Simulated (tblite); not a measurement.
## Geometry relaxation of C₅H₁₄OSi₂ (part 1 of 2)

The run: geometry relaxation of C₅H₁₄OSi₂. Method and program: GFN2-xTB geometry optimisation, gas phase (tblite 0.8.0).

It belongs to a series of runs on one base structure; here: H on C replaced by OiPr.

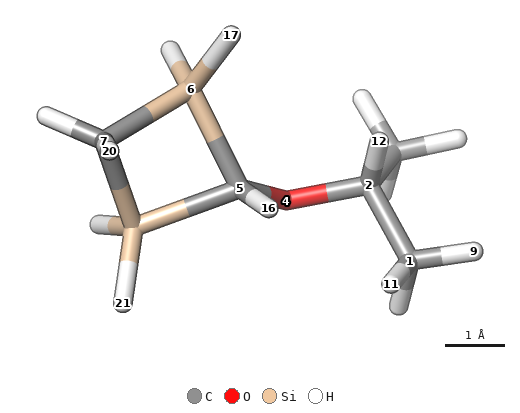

The input geometry (stick view, seen at a tilt; atoms are numbered from 1 in the order of the input).

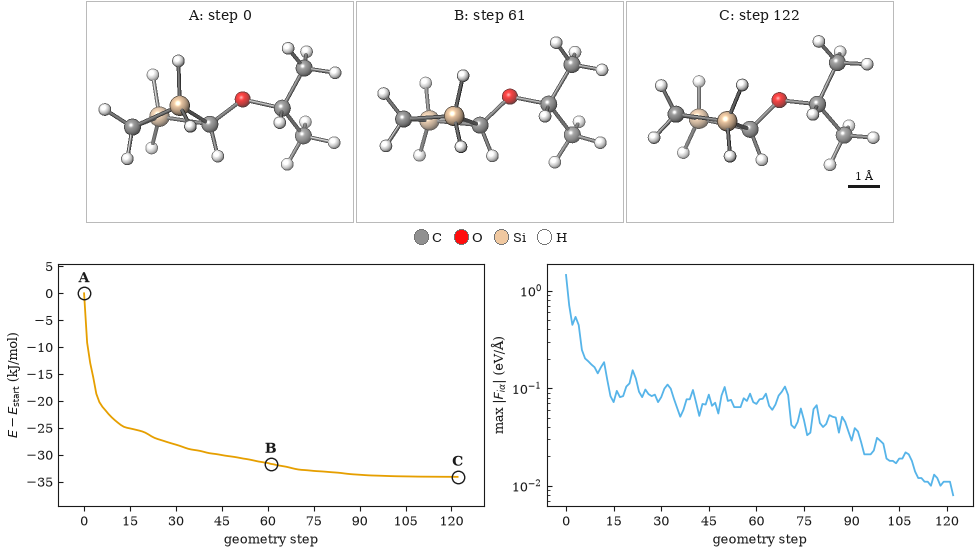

Frames of the relaxation (ball-and-stick view, seen at a tilt) above the curves, on which the letters mark them (steps are counted from 0).

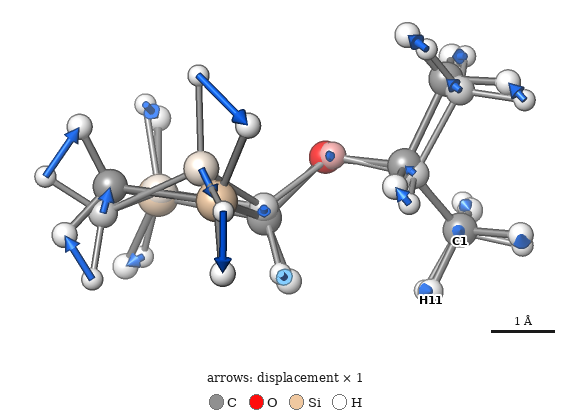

Start (faint) and end (solid) with the displacements as blue arrows, at true length (ball-and-stick view, seen at a tilt). The two geometries are laid on each other by the best rigid fit. The largest move after the best rigid fit is that of H18, 1.28 Å. Largest moves by element: H 1.28 Å, Si 0.58 Å, C 0.44 Å, O 0.17 Å. Among the contacts that change: Si6–H18 1.488 → 1.463 Å, C3–H15 1.111 → 1.087 Å, C5–Si6 1.916 → 1.939 Å, C7–Si8 1.900 → 1.922 Å. Among the angles that change: Si6–C5–Si8 84.0° → 92.3°, Si6–C7–Si8 85.3° → 93.2°, O4–C5–Si8 115.4° → 110.6°. After 122 geometry steps the energy has fallen by 34.1 kJ/mol. The largest force component goes from 1.4 to 0.008 eV/Å. (Atoms are counted from 1 in the order of the input.)

These pictures come from the run below.

The input:
```
{"job": {"kind": "relax", "xc": "GFN2-xTB", "basis": "xTB"}, "charge": 0, "multiplicity": 1}
C     -2.365800    -0.575700    -1.229300
C     -1.668500     0.314800    -0.222300
C     -2.575900     0.666800     0.947100
O     -0.549900    -0.400800     0.317100
C      0.730500    -0.203800    -0.300400
Si     1.865900     1.140600     0.457300
C      3.351900     0.018900     0.065300
Si     2.123100    -1.415600     0.274400
H     -3.247000    -0.073500    -1.645200
H     -2.697300    -1.518200    -0.768700
H     -1.702800    -0.835200    -2.052400
H     -1.322800     1.229100    -0.694100
H     -2.925900    -0.226100     1.484400
H     -2.049300     1.286700     1.673500
H     -3.467000     1.230600     0.597700
H      0.673600    -0.158200    -1.387800
H      1.882400     2.415000    -0.306100
H      1.671700     1.347600     1.918400
H      4.162400     0.041000     0.803500
H      3.739600     0.127600    -0.941100
H      2.365600    -2.526300    -0.677000
H      1.995000    -1.865800     1.684700
```

The first line tells a small driver script what to run in tblite; the rest is the geometry in Å.

Launch command:
```bash
OMP_NUM_THREADS=1 python <driver script> task.json out
```

The program's output:
```
step      E/eV     max force
  0    -688.76451    1.459
  1    -688.85942    0.722
  2    -688.89843    0.452
  3    -688.92623    0.559
  4    -688.95777    0.464
  5    -688.97379    0.253
  6    -688.98290    0.213
  7    -688.98970    0.190
  8    -688.99680    0.191
  9    -689.00293    0.187
 10    -689.00830    0.173
 11    -689.01319    0.187
 12    -689.01778    0.190
 13    -689.02129    0.132
 14    -689.02319    0.083
 15    -689.02440    0.084
 16    -689.02574    0.096
 17    -689.02715    0.095
 18    -689.02858    0.091
 19    -689.03024    0.111
 20    -689.03259    0.154
 21    -689.03588    0.179
 22    -689.03955    0.155
 23    -689.04256    0.103
 24    -689.04476    0.098
 25    -689.04659    0.115
 26    -689.04844    0.105
 27    -689.05036    0.085
 28    -689.05220    0.087
 29    -689.05393    0.091
 30    -689.05563    0.099
 31    -689.05745    0.099
 32    -689.05950    0.112
 33    -689.06165    0.114
 34    -689.06355    0.085
 35    -689.06492    0.075
 36    -689.06586    0.064
 37    -689.06672    0.075
 38    -689.06782    0.096
 39    -689.06927    0.094
 40    -689.07087    0.098
 41    -689.07212    0.075
 42    -689.07294    0.056
 43    -689.07365    0.070
 44    -689.07459    0.075
 45    -689.07569    0.088
 46    -689.07672    0.068
 47    -689.07758    0.071
 48    -689.07835    0.065
 49    -689.07919    0.088
 50    -689.08016    0.104
 51    -689.08127    0.074
 52    -689.08242    0.079
 53    -689.08328    0.071
 54    -689.08431    0.072
 55    -689.08553    0.073
 56    -689.08686    0.090
 57    -689.08812    0.080
 58    -689.08905    0.098
 59    -689.09004    0.086
 60    -689.09096    0.081
 61    -689.09264    0.087
 62    -689.09358    0.091
 63    -689.09509    0.092
 64    -689.09609    0.073
 65    -689.09710    0.064
 66    -689.09812    0.071
 67    -689.09949    0.093
 68    -689.10099    0.107
 69    -689.10237    0.104
 70    -689.10345    0.086
 71    -689.10413    0.053
 72    -689.10450    0.046
 73    -689.10496    0.049
 74    -689.10555    0.070
 75    -689.10614    0.056
 76    -689.10658    0.044
 77    -689.10691    0.046
 78    -689.10728    0.063
 79    -689.10775    0.069
 80    -689.10827    0.045
 81    -689.10875    0.044
 82    -689.10916    0.048
 83    -689.10961    0.055
 84    -689.11022    0.056
 85    -689.11102    0.053
 86    -689.11172    0.039
 87    -689.11231    0.051
 88    -689.11278    0.045
 89    -689.11315    0.041
 90    -689.11353    0.032
 91    -689.11394    0.041
 92    -689.11435    0.040
 93    -689.11470    0.040
 94    -689.11494    0.029
 95    -689.11511    0.027
 96    -689.11529    0.024
 97    -689.11548    0.027
 98    -689.11569    0.038
 99    -689.11590    0.033
100    -689.11611    0.028
101    -689.11628    0.022
102    -689.11642    0.024
103    -689.11653    0.021
104    -689.11662    0.020
105    -689.11671    0.019
106    -689.11679    0.021
107    -689.11690    0.028
108    -689.11701    0.029
109    -689.11711    0.023
110    -689.11718    0.015
111    -689.11722    0.014
112    -689.11725    0.013
113    -689.11729    0.014
114    -689.11733    0.014
115    -689.11737    0.012
116    -689.11741    0.013
117    -689.11745    0.013
118    -689.11748    0.012
119    -689.11751    0.012
120    -689.11754    0.012
121    -689.11757    0.012
122    -689.11759    0.009
```

Trajectory as extended XYZ (Å, eV, eV/Å), 22 of the 123 frames kept, from step=0 to step=122:
```
22
Properties=species:S:1:pos:R:3:forces:R:3 step=0 energy=-688.76451
C    -2.3658   -0.5757   -1.2293   -0.6820  -0.3430  -0.4310
C    -1.6685    0.3148   -0.2223    0.4400  -0.6520   0.5760
C    -2.5759    0.6668    0.9471   -0.7820   0.2800   0.2980
O    -0.5499   -0.4008    0.3171    0.1930   0.0350  -0.1750
C     0.7305   -0.2038   -0.3004   -0.1890  -0.1050   0.8480
Si    1.8659    1.1406    0.4573   -0.0280   1.4500  -0.1550
C     3.3519    0.0189    0.0653    0.0350  -0.0560   0.7790
Si    2.1231   -1.4156    0.2744   -0.0710  -1.2040  -0.3660
H    -3.2470   -0.0735   -1.6452    0.1920  -0.0800   0.0800
H    -2.6973   -1.5182   -0.7687    0.1630   0.3860  -0.0120
H    -1.7028   -0.8352   -2.0524    0.0580   0.0610   0.0160
H    -1.3228    1.2291   -0.6941    0.1750   0.3540  -0.2200
H    -2.9259   -0.2261    1.4844    0.1900   0.1920  -0.3620
H    -2.0493    1.2867    1.6735    0.0370  -0.0220  -0.1390
H    -3.4670    1.2306    0.5977    0.5530  -0.3620   0.1390
H     0.6736   -0.1582   -1.3878   -0.1840  -0.0170  -0.0650
H     1.8824    2.4150   -0.3061   -0.0320  -0.1150   0.2810
H     1.6717    1.3476    1.9184    0.0070  -0.0570  -0.5350
H     4.1624    0.0410    0.8035   -0.1010   0.0540  -0.4850
H     3.7396    0.1276   -0.9411    0.0990   0.0160   0.1450
H     2.3656   -2.5263   -0.6770   -0.0730   0.0540   0.2850
H     1.9950   -1.8658    1.6847    0.0020   0.1310  -0.5010
22
Properties=species:S:1:pos:R:3:forces:R:3 step=6 energy=-688.98290
C    -2.3745   -0.5773   -1.2384    0.0100  -0.0350   0.0100
C    -1.6468    0.2915   -0.2062    0.0410  -0.0380   0.0550
C    -2.5723    0.6676    0.9510   -0.0620   0.0050   0.0140
O    -0.5431   -0.4234    0.3402   -0.0280   0.0530   0.0580
C     0.7371   -0.2001   -0.2377   -0.1120  -0.0400   0.0030
Si    1.8698    1.2227    0.4242   -0.0650   0.0380  -0.0480
C     3.3128    0.0120    0.1130    0.1150   0.0350  -0.0470
Si    2.1116   -1.4728    0.2309    0.0560  -0.0150  -0.0240
H    -3.2465   -0.0665   -1.6456    0.1040   0.0140   0.0660
H    -2.6945   -1.5014   -0.7609   -0.0050   0.0160  -0.0300
H    -1.7009   -0.8286   -2.0561   -0.0230   0.0020   0.0060
H    -1.3048    1.2174   -0.6934    0.1590  -0.0140   0.0110
H    -2.9151   -0.2317    1.4569    0.0570  -0.0020   0.0030
H    -2.0419    1.2923    1.6669    0.0090  -0.0560  -0.0210
H    -3.4410    1.2134    0.5882    0.0500  -0.0110  -0.0500
H     0.6483   -0.1594   -1.3301   -0.0490   0.0390  -0.0780
H     1.8770    2.4897   -0.3050   -0.0090   0.0720   0.0220
H     1.6638    1.3630    1.8612   -0.0530   0.1730   0.0320
H     4.1707    0.0467    0.7745   -0.0690  -0.0310   0.1990
H     3.7279    0.1243   -0.8820   -0.0380   0.0060  -0.2020
H     2.3631   -2.5887   -0.6799   -0.0430  -0.0560   0.0150
H     1.9888   -1.8714    1.6274   -0.0450  -0.1550   0.0060
22
Properties=species:S:1:pos:R:3:forces:R:3 step=12 energy=-689.01778
C    -2.3587   -0.5794   -1.2312    0.0440   0.0330   0.0210
C    -1.6271    0.2818   -0.1929    0.0580  -0.0220  -0.0180
C    -2.5681    0.6642    0.9471    0.0730  -0.0160  -0.0280
O    -0.5357   -0.4261    0.3759    0.0580  -0.0170  -0.0440
C     0.7324   -0.2074   -0.2307   -0.0310   0.0340  -0.0470
Si    1.8568    1.2466    0.4066    0.0020  -0.1850  -0.0420
C     3.3063    0.0215    0.1043   -0.0380  -0.0360   0.0030
Si    2.1179   -1.4844    0.2167   -0.0740   0.1480  -0.0240
H    -3.2207   -0.0462   -1.6250    0.0260   0.0190   0.0110
H    -2.6967   -1.5015   -0.7635    0.0250   0.0140  -0.0070
H    -1.6988   -0.8306   -2.0589    0.0240  -0.0130   0.0210
H    -1.2467    1.1969   -0.6797   -0.0350  -0.0280   0.0400
H    -2.8993   -0.2389    1.4517   -0.0470   0.0010   0.0020
H    -2.0362    1.2815    1.6646   -0.0120   0.0480   0.0360
H    -3.4274    1.2085    0.5653    0.0010  -0.0110   0.0180
H     0.6115   -0.1519   -1.3242   -0.0030  -0.0420   0.0570
H     1.8699    2.5312   -0.2949   -0.0100  -0.0020  -0.0570
H     1.6404    1.4433    1.8362   -0.0310   0.0860   0.0440
H     4.1348    0.0429    0.8097   -0.0580   0.0390  -0.1190
H     3.7205    0.1265   -0.8998    0.0410   0.0150   0.1530
H     2.3433   -2.6229   -0.6734   -0.0040   0.0020  -0.0560
H     1.9710   -1.9361    1.5954   -0.0070  -0.0680   0.0340
22
Properties=species:S:1:pos:R:3:forces:R:3 step=17 energy=-689.02715
C    -2.3458   -0.5768   -1.2272   -0.0090  -0.0060  -0.0100
C    -1.6148    0.2761   -0.1862   -0.0350   0.0250   0.0200
C    -2.5585    0.6616    0.9483   -0.0390   0.0110   0.0350
O    -0.5293   -0.4343    0.3804   -0.0170  -0.0250   0.0140
C     0.7268   -0.2075   -0.2353    0.0530  -0.0520   0.0110
Si    1.8474    1.2409    0.4014    0.0040   0.0810   0.0230
C     3.2955    0.0181    0.1050   -0.0080   0.0320   0.0350
Si    2.1049   -1.4825    0.2122    0.0490  -0.0800   0.0150
H    -3.2032   -0.0349   -1.6162   -0.0030   0.0180  -0.0300
H    -2.6905   -1.4980   -0.7650    0.0030  -0.0170   0.0220
H    -1.6895   -0.8338   -2.0551    0.0440   0.0130   0.0040
H    -1.2345    1.1909   -0.6688    0.0040   0.0270   0.0120
H    -2.9034   -0.2380    1.4502    0.0080  -0.0090   0.0270
H    -2.0385    1.2864    1.6697    0.0060  -0.0120   0.0100
H    -3.4173    1.2028    0.5623   -0.0120   0.0250  -0.0190
H     0.5995   -0.1596   -1.3255   -0.0030  -0.0130  -0.0230
H     1.8651    2.5276   -0.3049   -0.0110  -0.0610  -0.0560
H     1.6260    1.4871    1.8288   -0.0160   0.0020  -0.0550
H     4.1204    0.0506    0.8074    0.0200  -0.0070   0.0670
H     3.7317    0.1318   -0.8848   -0.0150  -0.0050  -0.0150
H     2.3338   -2.6205   -0.6830   -0.0130   0.0450  -0.0440
H     1.9639   -1.9686    1.5852   -0.0100   0.0080  -0.0420
22
Properties=species:S:1:pos:R:3:forces:R:3 step=23 energy=-689.04256
C    -2.3212   -0.5668   -1.2199    0.0150   0.0310   0.0180
C    -1.6049    0.2741   -0.1591    0.0340  -0.0180   0.0000
C    -2.5595    0.6614    0.9687    0.0420  -0.0170  -0.0460
O    -0.5260   -0.4627    0.3907    0.0160   0.0730   0.0590
C     0.7286   -0.2363   -0.2363   -0.0490   0.0860   0.0290
Si    1.8239    1.2451    0.3842   -0.0220  -0.0440  -0.0630
C     3.2858    0.0240    0.1434    0.0180  -0.0590  -0.0020
Si    2.1156   -1.5023    0.2007   -0.0340   0.0510  -0.0260
H    -3.1611   -0.0100   -1.6286   -0.0010  -0.0790  -0.0210
H    -2.6718   -1.4891   -0.7595   -0.0430   0.0580  -0.0670
H    -1.6372   -0.8240   -2.0281   -0.0420   0.0190   0.0330
H    -1.2162    1.1959   -0.6250    0.0230  -0.0250   0.0250
H    -2.9130   -0.2359    1.4721   -0.0110   0.0560  -0.0250
H    -2.0444    1.2890    1.6931   -0.0280  -0.0350  -0.0200
H    -3.4032    1.2091    0.5530    0.0070  -0.0380   0.0920
H     0.5852   -0.1950   -1.3271    0.0260  -0.0020   0.0340
H     1.8442    2.4817   -0.4055    0.0000  -0.0270  -0.0380
H     1.5742    1.5824    1.7866   -0.0130  -0.0360  -0.0420
H     4.1034    0.0647    0.8566   -0.0400  -0.0080   0.0460
H     3.7353    0.1392   -0.8415    0.0090   0.0050   0.0090
H     2.3110   -2.5870   -0.7675    0.0600   0.0290   0.0200
H     1.9407   -2.0378    1.5481    0.0340  -0.0180  -0.0150
22
Properties=species:S:1:pos:R:3:forces:R:3 step=29 energy=-689.05393
C    -2.2999   -0.5537   -1.2136   -0.0170  -0.0100  -0.0120
C    -1.5949    0.2761   -0.1361   -0.0240   0.0050  -0.0230
C    -2.5568    0.6594    0.9822   -0.0330   0.0100   0.0160
O    -0.5215   -0.4575    0.4242   -0.0070   0.0130  -0.0490
C     0.7218   -0.2436   -0.2285   -0.0120  -0.0060  -0.0110
Si    1.8103    1.2457    0.3535    0.0280  -0.0410  -0.0410
C     3.2784    0.0203    0.1708   -0.0010   0.0160  -0.0160
Si    2.1092   -1.5083    0.1885    0.0600   0.0500   0.0010
H    -3.1330   -0.0079   -1.6475    0.0200   0.0700   0.0070
H    -2.6777   -1.4727   -0.7727    0.0210  -0.0200   0.0180
H    -1.6017   -0.8128   -2.0066   -0.0020  -0.0130  -0.0050
H    -1.1894    1.1980   -0.5871   -0.0440   0.0070  -0.0130
H    -2.9246   -0.2309    1.4824    0.0230  -0.0590   0.0060
H    -2.0481    1.2831    1.7111    0.0210   0.0040   0.0380
H    -3.3996    1.2072    0.5729   -0.0460   0.0430  -0.0130
H     0.5750   -0.2210   -1.3192   -0.0720   0.0040   0.0390
H     1.8293    2.4329   -0.5037    0.0190   0.0410  -0.0410
H     1.5279    1.6376    1.7308   -0.0080  -0.0060   0.0230
H     4.0701    0.0681    0.9145   -0.0600  -0.0240  -0.0310
H     3.7520    0.1433   -0.8028    0.0570  -0.0320   0.0640
H     2.3229   -2.5454   -0.8234    0.0580  -0.0210  -0.0020
H     1.9398   -2.0987    1.5094    0.0200  -0.0300   0.0420
22
Properties=species:S:1:pos:R:3:forces:R:3 step=35 energy=-689.06492
C    -2.2900   -0.5419   -1.2116   -0.0050   0.0120   0.0010
C    -1.6015    0.2850   -0.1217    0.0120   0.0090   0.0150
C    -2.5666    0.6588    0.9989    0.0020  -0.0180   0.0070
O    -0.5295   -0.4436    0.4476    0.0110  -0.0180   0.0190
C     0.7081   -0.2505   -0.2230    0.0150  -0.0630  -0.0360
Si    1.8028    1.2506    0.3078    0.0150   0.0220   0.0130
C     3.2723    0.0201    0.1855    0.0100   0.0240   0.0180
Si    2.1131   -1.5100    0.1826   -0.0340  -0.0410  -0.0140
H    -3.1015    0.0223   -1.6619   -0.0260   0.0070   0.0060
H    -2.6806   -1.4610   -0.7819   -0.0280   0.0210   0.0210
H    -1.5789   -0.8091   -1.9908    0.0060   0.0130  -0.0020
H    -1.1955    1.2090   -0.5671   -0.0370   0.0360  -0.0140
H    -2.9233   -0.2445    1.4858   -0.0250  -0.0050   0.0030
H    -2.0509    1.2687    1.7369   -0.0160  -0.0140  -0.0030
H    -3.4121    1.2163    0.6036    0.0140  -0.0240  -0.0010
H     0.5303   -0.2416   -1.3066    0.0090  -0.0320  -0.0540
H     1.8312    2.4006   -0.6061    0.0180  -0.0160   0.0490
H     1.4896    1.6679    1.6754    0.0350   0.0260  -0.0610
H     4.0185    0.0598    0.9718    0.0040   0.0340   0.0570
H     3.8132    0.1299   -0.7519    0.0120  -0.0110  -0.0070
H     2.3789   -2.5097   -0.8587   -0.0010  -0.0020   0.0270
H     1.9618   -2.1578    1.4844    0.0080   0.0400  -0.0440
22
Properties=species:S:1:pos:R:3:forces:R:3 step=41 energy=-689.07212
C    -2.2799   -0.5222   -1.2045   -0.0240   0.0060   0.0170
C    -1.5992    0.2922   -0.1007   -0.0190   0.0000   0.0020
C    -2.5721    0.6463    1.0199   -0.0010  -0.0010  -0.0040
O    -0.5249   -0.4396    0.4623    0.0060   0.0210  -0.0430
C     0.7012   -0.2740   -0.2407    0.0140   0.0710  -0.0200
Si    1.7965    1.2436    0.2592   -0.0320   0.0130  -0.0210
C     3.2714    0.0200    0.2165   -0.0020  -0.0310   0.0010
Si    2.1183   -1.5173    0.1639    0.0310  -0.0150   0.0220
H    -3.0763    0.0538   -1.6680   -0.0010   0.0020   0.0040
H    -2.6942   -1.4330   -0.7790   -0.0060  -0.0050  -0.0170
H    -1.5543   -0.7954   -1.9693   -0.0540  -0.0070   0.0080
H    -1.2109    1.2290   -0.5397    0.0490  -0.0260   0.0500
H    -2.9386   -0.2606    1.4941    0.0170   0.0110  -0.0140
H    -2.0624    1.2504    1.7667   -0.0200  -0.0310   0.0120
H    -3.4123    1.2094    0.6214    0.0020  -0.0200   0.0070
H     0.4978   -0.2882   -1.3202    0.0280  -0.0080  -0.0260
H     1.8401    2.3645   -0.6833    0.0230   0.0260  -0.0350
H     1.4663    1.7366    1.5944    0.0040  -0.0040   0.0080
H     3.9657    0.0775    1.0501   -0.0090  -0.0050  -0.0100
H     3.8653    0.1161   -0.6901    0.0230   0.0220   0.0290
H     2.4177   -2.4860   -0.8949   -0.0040  -0.0220  -0.0150
H     1.9744   -2.2036    1.4411   -0.0250   0.0020   0.0440
22
Properties=species:S:1:pos:R:3:forces:R:3 step=46 energy=-689.07672
C    -2.2890   -0.5101   -1.1979    0.0070   0.0050  -0.0190
C    -1.6009    0.2968   -0.0929    0.0470  -0.0170  -0.0070
C    -2.5757    0.6361    1.0299    0.0170  -0.0190   0.0030
O    -0.5168   -0.4320    0.4546    0.0150  -0.0660   0.0070
C     0.7044   -0.2733   -0.2630    0.0020  -0.0620   0.0090
Si    1.7958    1.2474    0.2261    0.0470  -0.0050  -0.0140
C     3.2708    0.0172    0.2303    0.0110   0.0410   0.0030
Si    2.1246   -1.5235    0.1599   -0.0350   0.0540  -0.0080
H    -3.0761    0.0735   -1.6662   -0.0290   0.0160   0.0220
H    -2.7120   -1.4203   -0.7795   -0.0150   0.0210   0.0160
H    -1.5681   -0.7915   -1.9620    0.0040  -0.0060  -0.0290
H    -1.2071    1.2369   -0.5162   -0.0160   0.0200  -0.0320
H    -2.9422   -0.2754    1.4921    0.0030  -0.0430   0.0010
H    -2.0739    1.2299    1.7885    0.0040   0.0110   0.0150
H    -3.4167    1.1977    0.6320    0.0010   0.0070   0.0120
H     0.4950   -0.3126   -1.3418    0.0190   0.0330   0.0120
H     1.8609    2.3638   -0.7219    0.0170  -0.0010  -0.0390
H     1.4656    1.7606    1.5541   -0.0200  -0.0080   0.0040
H     3.9342    0.0853    1.0877   -0.0130  -0.0190   0.0170
H     3.9040    0.1141   -0.6490   -0.0080   0.0000  -0.0030
H     2.4393   -2.4883   -0.9030   -0.0260   0.0210   0.0350
H     1.9734   -2.2128    1.4372   -0.0320   0.0150  -0.0020
```

Run time: the GFN2-xTB geometry optimisation behind this (22 atoms in its input) took 1.8 s (wall time) on one thread of Arm Neoverse N1, with a peak memory of 0.18 GiB. The host was shared with other jobs.
